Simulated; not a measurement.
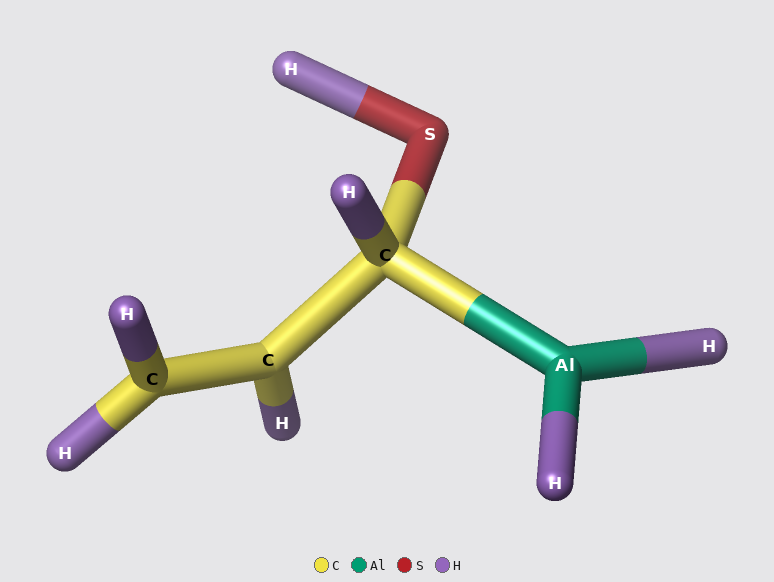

Starting geometry of the run.

Input file:

```yaml
crystal:
  periodic: [false, false, false]
  atoms:
    - {symbol: C, position_ang: [-0.255000, 1.375200, 1.333500]}
    - {symbol: C, position_ang: [-0.646100, 0.353000, 0.587200]}
    - {symbol: C, position_ang: [0.118000, -0.060600, -0.631500]}
    - {symbol: Al, position_ang: [1.113100, -1.801800, -0.263300]}
    - {symbol: S, position_ang: [-0.953200, -0.249300, -2.066000]}
    - {symbol: H, position_ang: [0.557200, 2.045500, 1.063300]}
    - {symbol: H, position_ang: [-0.865900, 1.689500, 2.196800]}
    - {symbol: H, position_ang: [-1.465200, -0.218800, 0.879000]}
    - {symbol: H, position_ang: [0.945200, 0.695800, -0.823600]}
    - {symbol: H, position_ang: [0.690800, -3.083300, -1.135500]}
    - {symbol: H, position_ang: [2.070100, -1.942800, 0.964600]}
    - {symbol: H, position_ang: [-1.232000, 1.142200, -2.070500]}
basis:
  gaussian: {orbitals: def2-SVP}
hamiltonian: {xc: pbe, dispersion: d4}
relax: {f_tol: 0.03, max_steps: 200}
```

It was started with:

```sh
dft run in.yaml --threads 4 --pin off --events-out ev --progress --plain --max-ram 10444MiB
```

Output (its end):

```
mean field -20635.69147826 eV, -758.3476744520 hartree, gradient 2.7e-5 eV, S^2 0.000000; 1 other end points of the search recorded, 0 dependent functions left out
the calculation of the forces begins
reference -20635.69151944 eV, -758.3476759653 hartree; 27, 27 occupied and 86, 86 virtual orbitals, 1278 factors
Total energy: -20635.97788170 eV, -758.3581995844 hartree
Atom 0 at     0.093864     0.434619     1.551898 Å, force     0.001603     0.005798     0.003846 eV/Å
Atom 1 at    -0.725801     0.334504     0.325446 Å, force     0.002385     0.000995    -0.003715 eV/Å
Atom 2 at    -0.248769     0.497928    -0.958908 Å, force    -0.008581     0.000835    -0.007283 eV/Å
Atom 3 at     0.880954    -1.207078     0.693272 Å, force     0.004830    -0.006598    -0.001876 eV/Å
Atom 4 at    -1.194417     0.076695    -2.398108 Å, force     0.011473     0.016298    -0.001439 eV/Å
Atom 5 at     0.851986     1.240469     1.550495 Å, force    -0.002357    -0.001075     0.001094 eV/Å
Atom 6 at    -0.480119     0.391493     2.491165 Å, force    -0.000211    -0.000162    -0.001769 eV/Å
Atom 7 at    -1.740094    -0.095508     0.431947 Å, force    -0.000298    -0.000169    -0.000863 eV/Å
Atom 8 at     0.735951     0.961348    -1.141163 Å, force    -0.002551    -0.000447     0.002392 eV/Å
Atom 9 at     0.126840    -2.611866     0.763462 Å, force     0.000432    -0.000291    -0.000773 eV/Å
Atom 10 at     2.289854    -0.960816    -0.017315 Å, force    -0.001103     0.000210     0.000017 eV/Å
Atom 11 at    -0.513249     0.882813    -3.258192 Å, force    -0.005622    -0.015394     0.010369 eV/Å
Dipole moment:    -0.016339     0.349395    -0.072041 e Å
```

Cost: the run behind this (12 atoms in its input) took 57 s on 4 threads of Arm Neoverse V2. The host was shared, so the time is rough. The program was a development build.
